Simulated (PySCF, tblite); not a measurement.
# Si₃N₃H₈−, a cluster model of a defect (nitride 3-ring): infrared bands, NMR shifts, core binding energies and electronic excitations

Wanted: the infrared bands, NMR shifts, core binding energies and electronic excitations for `N1[SiH]N[SiH2]N[SiH2]1`. It is drawn as: dangling bond, charged.

Computed with tblite 0.8.0 and PySCF 2.14.0; each step states its level. No surroundings beyond the atoms listed, unless a continuum is named. Atoms count from 0, parts from 1.

## (1) The system as given

14 atoms, charge -1, multiplicity 1; geometry: distance geometry start.

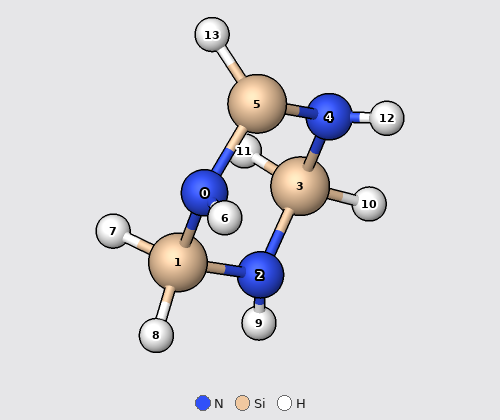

The starting geometry (nitrogen blue, silicon light orange, hydrogen white), atoms numbered.

## (2) Geometry optimisation with GFN2-xTB

Job settings and geometry (Å):

```
{"job": {"kind": "relax", "xc": "GFN2-xTB", "basis": "xTB"}, "charge": -1, "multiplicity": 1}
N      0.361924     1.747835    -0.021767
Si    -0.727911     1.245313     1.362150
N     -0.600699    -0.531472     1.610549
Si    -0.953592    -1.581514     0.178392
N      0.157631    -1.117973    -1.206753
Si     0.320231     0.682002    -1.509246
H      1.286482     2.068509     0.249143
H     -2.047388     1.592199     1.023978
H     -0.345125     1.940791     2.532041
H     -0.945879    -0.895790     2.503352
H     -0.707185    -2.956050     0.486847
H     -2.297957    -1.454012    -0.216701
H      1.007843    -1.664561    -1.297209
H     -0.393519     1.194210    -2.600123
```

Method: GFN2-xTB geometry optimisation, gas phase.

Run with:

```bash
$ OMP_NUM_THREADS=1 python cluster_run.py task.json out
```

One launch serves the whole session: the jobs run in the order shown.

Log:

```text
step      E/eV     max force
  0    -496.21618    4.214
  1    -497.11240    2.964
  2    -497.46113    1.771
  3    -497.60683    1.221
  4    -497.76663    0.898
  5    -497.83089    0.837
  6    -497.88533    0.713
  7    -497.92633    0.492
  8    -497.95607    0.475
  9    -497.97020    0.309
 10    -497.98485    0.314
 11    -497.99599    0.355
 12    -498.01032    0.417
 13    -498.01923    0.255
 14    -498.02416    0.199
 15    -498.02827    0.176
 16    -498.03458    0.320
 17    -498.04215    0.358
 18    -498.04819    0.233
 19    -498.05140    0.122
 20    -498.05319    0.123
 21    -498.05524    0.132
 22    -498.05813    0.161
 23    -498.06173    0.139
 24    -498.06537    0.158
 25    -498.06812    0.135
 26    -498.06984    0.118
 27    -498.07110    0.130
 28    -498.07245    0.097
 29    -498.07403    0.106
 30    -498.07577    0.127
 31    -498.07779    0.223
 32    -498.07987    0.289
 33    -498.08352    0.239
 34    -498.08797    0.171
 35    -498.09136    0.132
 36    -498.09340    0.223
 37    -498.09513    0.237
 38    -498.09814    0.139
 39    -498.10129    0.092
 40    -498.10340    0.090
 41    -498.10494    0.077
 42    -498.10577    0.075
 43    -498.10672    0.141
 44    -498.10764    0.168
 45    -498.11113    0.187
 46    -498.11367    0.135
 47    -498.11703    0.117
 48    -498.11885    0.131
 49    -498.12006    0.154
 50    -498.12161    0.144
 51    -498.12374    0.097
 52    -498.12544    0.091
 53    -498.12660    0.079
 54    -498.12760    0.067
 55    -498.12873    0.077
 56    -498.12990    0.079
 57    -498.13073    0.069
 58    -498.13120    0.052
 59    -498.13146    0.046
 60    -498.13165    0.046
 61    -498.13183    0.027
 62    -498.13197    0.021
 63    -498.13202    0.021
 64    -498.13207    0.020
 65    -498.13213    0.020
 66    -498.13222    0.033
 67    -498.13236    0.042
 68    -498.13257    0.040
 69    -498.13286    0.045
 70    -498.13317    0.040
 71    -498.13344    0.039
 72    -498.13366    0.041
 73    -498.13388    0.041
 74    -498.13417    0.040
 75    -498.13458    0.042
 76    -498.13495    0.040
 77    -498.13517    0.029
 78    -498.13525    0.022
 79    -498.13529    0.020
 80    -498.13535    0.019
 81    -498.13544    0.030
 82    -498.13559    0.033
 83    -498.13575    0.032
 84    -498.13587    0.020
 85    -498.13596    0.029
 86    -498.13605    0.025
 87    -498.13615    0.020
 88    -498.13620    0.013
 89    -498.13623    0.011
 90    -498.13625    0.010
 91    -498.13628    0.013
 92    -498.13632    0.019
 93    -498.13638    0.022
 94    -498.13643    0.015
 95    -498.13645    0.010
 96    -498.13646    0.007
```

The steps of the relaxation:

| step | energy from step 0 (eV) | largest force (eV/Å) |
| --- | --- | --- |
| 0 | 0.0000 | 4.2139 |
| 4 | -1.5505 | 0.8983 |
| 8 | -1.7399 | 0.4751 |
| 12 | -1.7941 | 0.4167 |
| 16 | -1.8184 | 0.3199 |
| 20 | -1.8370 | 0.1235 |
| 24 | -1.8492 | 0.1580 |
| 28 | -1.8563 | 0.0976 |
| 32 | -1.8637 | 0.2900 |
| 36 | -1.8772 | 0.2230 |
| 40 | -1.8872 | 0.0899 |
| 44 | -1.8915 | 0.1686 |
| 48 | -1.9027 | 0.1308 |
| 52 | -1.9093 | 0.0911 |
| 56 | -1.9137 | 0.0790 |
| 60 | -1.9155 | 0.0458 |
| 64 | -1.9159 | 0.0208 |
| 68 | -1.9164 | 0.0403 |
| 72 | -1.9175 | 0.0406 |
| 76 | -1.9188 | 0.0400 |
| 80 | -1.9192 | 0.0187 |
| 84 | -1.9197 | 0.0205 |
| 88 | -1.9200 | 0.0133 |
| 92 | -1.9201 | 0.0185 |
| 96 | -1.9203 | 0.0062 |

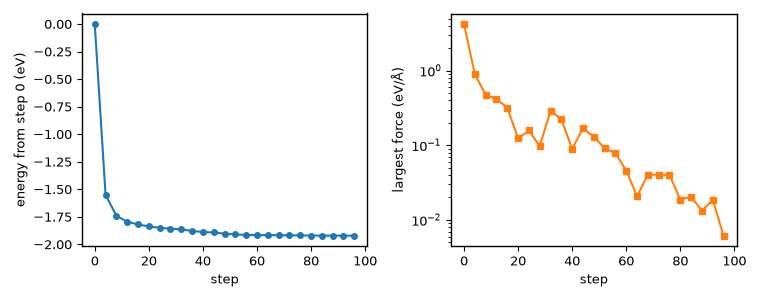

Energy and force, step by step.

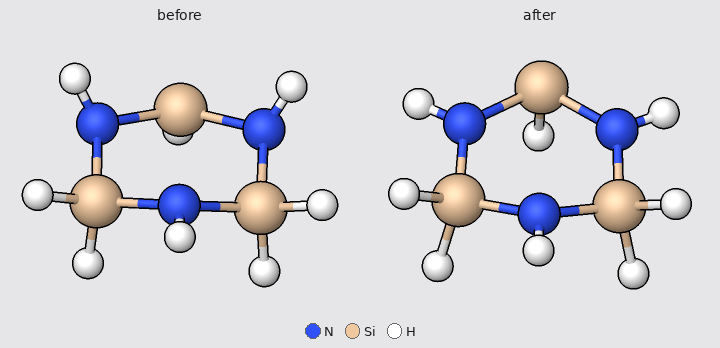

Before and after, at one scale.

Distances of close pairs at the start and the end, largest changes first:

| bond | before (Å) | after (Å) | change (Å) |
| --- | --- | --- | --- |
| Si3–N4 | 1.835 | 1.685 | -0.151 |
| N0–Si1 | 1.832 | 1.685 | -0.147 |
| Si5–H13 | 1.401 | 1.537 | +0.136 |
| Si1–H7 | 1.406 | 1.501 | +0.095 |
| Si3–H11 | 1.407 | 1.501 | +0.094 |
| N2–Si3 | 1.811 | 1.724 | -0.087 |
| Si1–H8 | 1.414 | 1.491 | +0.077 |
| Si1–N2 | 1.799 | 1.724 | -0.075 |

## (3) Harmonic vibrations: GFN2-xTB

Job settings and geometry (Å):

```
{"job": {"kind": "ir", "xc": "GFN2-xTB", "basis": "xTB"}, "charge": -1, "multiplicity": 1}
N      0.911253     1.528558    -0.123475
Si    -0.216013     1.198651     1.084151
N     -0.302528    -0.511083     1.286939
Si    -0.427012    -1.572243    -0.065826
N      0.711552    -1.097042    -1.212888
Si     1.288667     0.575228    -1.622534
H      1.196731     2.489449    -0.224275
H     -1.597652     1.744789     0.870301
H      0.216005     1.744213     2.402305
H     -0.756021    -0.825273     2.127131
H     -0.136460    -2.936486     0.458982
H     -1.854341    -1.626505    -0.527922
H      0.874667    -1.733341    -1.976779
H      0.091151     1.021085    -2.476108
```

Method: GFN2-xTB harmonic vibrations, gas phase.

Log:

```text
mode    cm-1     km/mol
  1      70.3      3.21
  2      80.9      0.18
  3     128.2      1.08
  4     206.2      2.52
  5     241.9      5.57
  6     318.5      5.79
  7     335.4     19.53
  8     345.1     47.85
  9     423.6     79.66
 10     508.4    109.33
 11     512.7      0.92
 12     560.2     15.58
 13     571.0    215.24
 14     577.5      5.61
 15     589.5     17.93
 16     690.2     15.46
 17     697.8      8.65
 18     710.4    337.39
 19     770.7    579.66
 20     826.7    250.45
 21     852.9    289.13
 22     866.6    245.81
 23     957.0    102.84
 24    1009.4     30.28
 25    1032.7    424.86
 26    1141.6     35.00
 27    1169.4    368.69
 28    1199.6    309.16
 29    1555.1    935.94
 30    1867.1      3.93
 31    1891.2   1644.83
 32    1996.4    756.56
 33    2011.6    367.20
 34    3463.8     64.76
 35    3466.1     18.35
 36    3488.1     52.03
```

The strongest bands and the atoms that carry them:

| cm⁻¹ | km/mol | atoms |
| --- | --- | --- |
| 771 | 579.7 | H7 16 %, H11 16 %, H8 15 %, H10 15 % |
| 1033 | 424.9 | Si3 17 %, Si1 16 %, H12 16 %, H6 16 % |
| 1169 | 368.7 | H12 29 %, H6 28 %, N4 18 %, N0 18 % |
| 1555 | 935.9 | H13 96 % |
| 1891 | 1644.8 | H7 42 %, H11 38 % |
| 1996 | 756.6 | H8 45 %, H10 38 % |

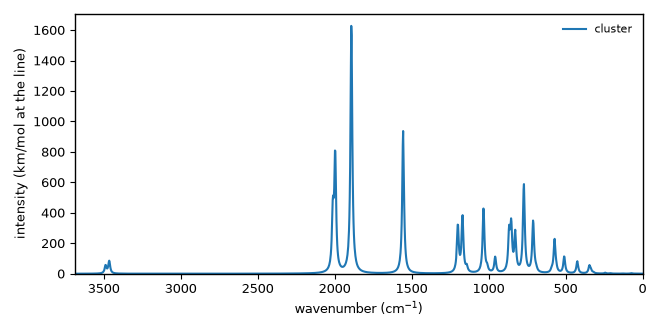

Infrared spectrum, unscaled, lines 14 cm⁻¹ wide.

## (4) NMR shieldings: PBE0/pcSseg-1

Same as in step 3 but for these lines:

```diff
@@ -1,2 +1,2 @@
-{"job": {"kind": "ir", "xc": "GFN2-xTB", "basis": "xTB"}, "charge": -1, "multiplicity": 1}
+{"job": {"kind": "nmr", "xc": "PBE0", "basis": "pcSseg-1"}, "charge": -1, "multiplicity": 1}
 N      0.911253     1.528558    -0.123475
```

With the program's defaults for keys left out, this is: GIAO PBE0/pcSseg-1 NMR shielding, non-relativistic, gas phase.

Log:

```text
coarse grid: 13024 points
cycle   1  E = -1036.8958417132  dE =  6.040e-01  |g| = 8.006e-01  |ddm| = 3.617e+00
cycle   2  E = -1036.6910447574  dE =  2.048e-01  |g| = 1.238e+00  |ddm| = 2.714e+00
cycle   3  E = -1037.0446685085  dE = -3.536e-01  |g| = 6.836e-02  |ddm| = 1.801e+00
cycle   4  E = -1037.0454580743  dE = -7.896e-04  |g| = 4.479e-02  |ddm| = 1.339e-01
cycle   5  E = -1037.0458682501  dE = -4.102e-04  |g| = 9.647e-03  |ddm| = 4.601e-02
cycle   6  E = -1037.0458892035  dE = -2.095e-05  |g| = 1.717e-03  |ddm| = 1.419e-02
cycle   7  E = -1037.0458901114  dE = -9.080e-07  |g| = 2.935e-04  |ddm| = 3.845e-03
final grid: 111736 points
cycle   8  E = -1037.0714273204  dE = -1.393e-05  |g| = 7.611e-03  |ddm| = 1.753e-02
cycle   9  E = -1037.0714111012  dE =  1.622e-05  |g| = 1.154e-02  |ddm| = 1.899e-02
cycle  10  E = -1037.0714394019  dE = -2.830e-05  |g| = 4.128e-04  |ddm| = 1.187e-02
cycle  11  E = -1037.0714394256  dE = -2.369e-08  |g| = 2.103e-04  |ddm| = 7.709e-04
cycle  12  E = -1037.0714394348  dE = -9.162e-09  |g| = 5.597e-05  |ddm| = 2.366e-04
cycle  13  E = -1037.0714394355  dE = -7.194e-10  |g| = 1.126e-05  |ddm| = 1.012e-04
converged SCF energy = -1037.0714394355

GIAO shielding tensors (ppm)
atom      isotropic    diamagn.    paramagn.     s11        s22        s33       span
  0 N      246.583     320.683     -74.099    191.222    221.460    327.068    135.847
  1 Si     408.030     879.723    -471.693    368.815    397.379    457.896     89.081
  2 N      249.598     322.355     -72.757    217.679    229.394    301.720     84.041
  3 Si     408.012     879.725    -471.712    368.871    397.410    457.756     88.885
  4 N      246.548     320.676     -74.128    191.166    221.408    327.069    135.903
  5 Si     316.279     876.141    -559.863    231.122    278.900    438.815    207.693
  6 H       33.566      31.603       1.963     25.616     29.438     45.644     20.028
  7 H       26.211      29.771      -3.561     22.579     24.481     31.571      8.992
  8 H       26.444      29.369      -2.925     23.309     23.900     32.124      8.815
  9 H       33.098      32.089       1.008     25.619     28.345     45.329     19.709
 10 H       26.445      29.373      -2.928     23.305     23.902     32.129      8.824
 11 H       26.208      29.762      -3.555     22.577     24.476     31.570      8.993
 12 H       33.569      31.603       1.966     25.621     29.445     45.640     20.019
 13 H       24.101      30.338      -6.237     21.293     23.443     27.567      6.275
```

Wall time 46 s (1 thread of Arm Neoverse N1, shared host); peak memory 0.78 GiB.

The references, computed at this level on geometries of the same kind, shield at (ppm): 1H TMS 31.72, 29Si TMS 349.2, 15N NH3 267.7. Their shielding less the atom's gives the shift. The references are single molecules in the gas phase, so shifts against H2O, NH3, PH3, H3PO4 or CFCl3 are not on the usual liquid scales and can be off by tens of ppm. Atoms listed in one row are averaged.

| atoms | environment | σ (ppm) | δ (ppm) |
| --- | --- | --- | --- |
| H13 | hydrogen on a silicon bonded to 2 N | 24.10 | 7.62 |
| H7, H11 | hydrogen on a silicon bonded to 2 N | 26.21 | 5.51 |
| H8, H10 | hydrogen on a silicon bonded to 2 N | 26.44 | 5.27 |
| H9 | hydrogen on a nitrogen bonded to 2 Si | 33.10 | -1.38 |
| H6, H12 | hydrogen on a nitrogen bonded to 2 Si | 33.57 | -1.85 |
| N0, N4 | nitrogen bonded to 2 Si, H | 246.6 | 21.2 |
| N2 | nitrogen bonded to 2 Si, H | 249.6 | 18.1 |
| Si5 | silicon bonded to 2 N, H | 316.3 | 32.9 |
| Si1, Si3 | silicon bonded to 2 N, 2 H | 408.0 | -58.9 |

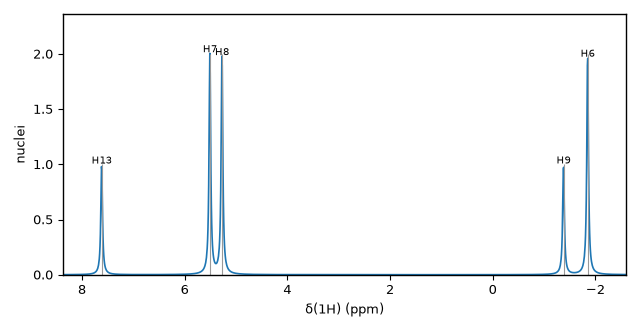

1H lines at the computed shifts, without couplings. Lines are broadened to a width of 0.04 ppm (Lorentzian).

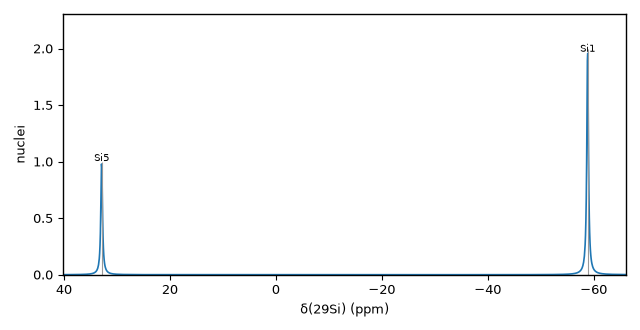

29Si lines at the computed shifts, without couplings. Lines are broadened to a width of 0.37 ppm (Lorentzian).

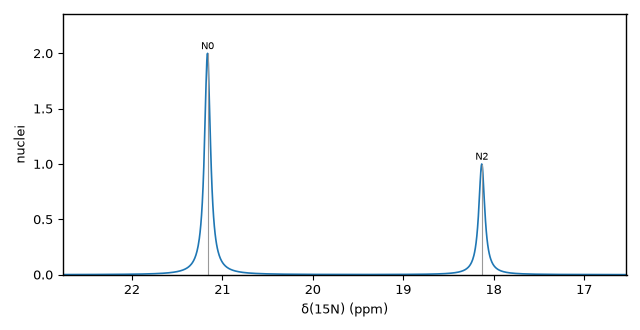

15N lines at the computed shifts, without couplings. Lines are broadened to a width of 0.08 ppm (Lorentzian).

The run also stored atomic charges by several schemes (e):

| atoms | Mulliken | IAO | Hirshfeld | ESP fit |
| --- | --- | --- | --- | --- |
| N0, N4 | -0.83 | -0.93 | -0.36 | -0.32 |
| Si1, Si3 | 0.87 | 0.99 | 0.33 | 0.49 |
| N2 | -0.82 | -0.96 | -0.34 | -0.53 |
| Si5 | 0.32 | 0.20 | -0.13 | -0.94 |

Hirshfeld charges:

N0 -0.36; Si1 0.33; N2 -0.34; Si3 0.33; N4 -0.36; Si5 -0.13; H6 0.09; H7 -0.14; H8 -0.13; H9 0.10; H10 -0.13; H11 -0.14; H12 0.09; H13 -0.21

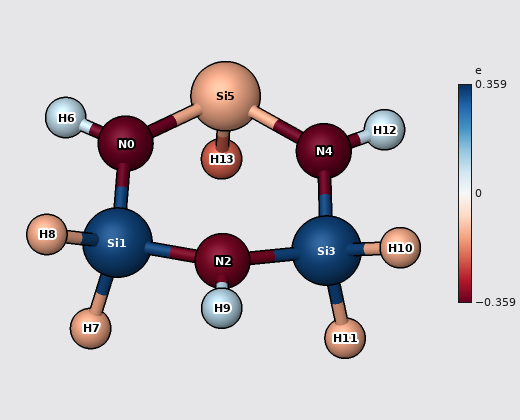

Hirshfeld charges, as colours on the atoms.

Mayer bond orders: N0–Si1 1.15, Si1–N2 0.95, N2–Si3 0.95, Si3–N4 1.15, N4–Si5 0.72, Si5–N0 0.72.

Ring of atoms N0, Si1, N2, Si3, N4, Si5: NICS(0) -2.2, NICS(1) 0.0, NICS(1)zz 4.3 ppm (means of both faces).

The fields below are evaluated on a grid from the run's orbitals.

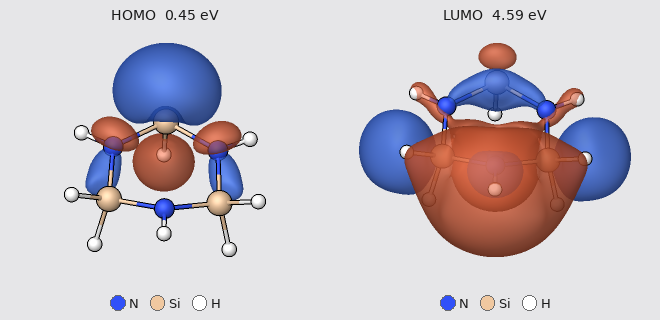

PBE0/pcSseg-1 orbitals near the gap, drawn at the value that encloses 70 % of each; the two colours are the two signs.

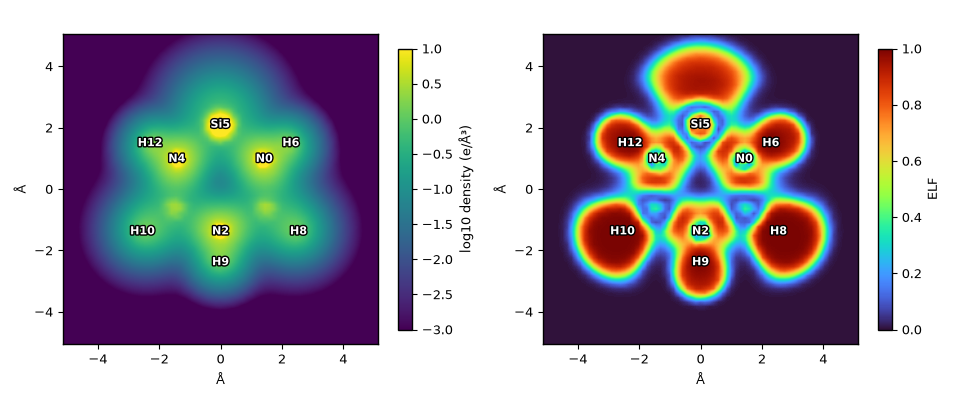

Density (left) and ELF (right) in a plane through or near 9 of the atoms.

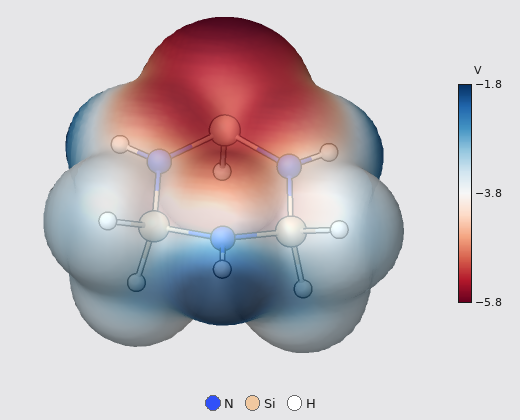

Electrostatic potential on the surface of density 0.002 e/bohr³; red is low, blue high. It runs from -5.80 V near Si5 to -1.80 V near H9.

(Continued in part 2 of 2.)
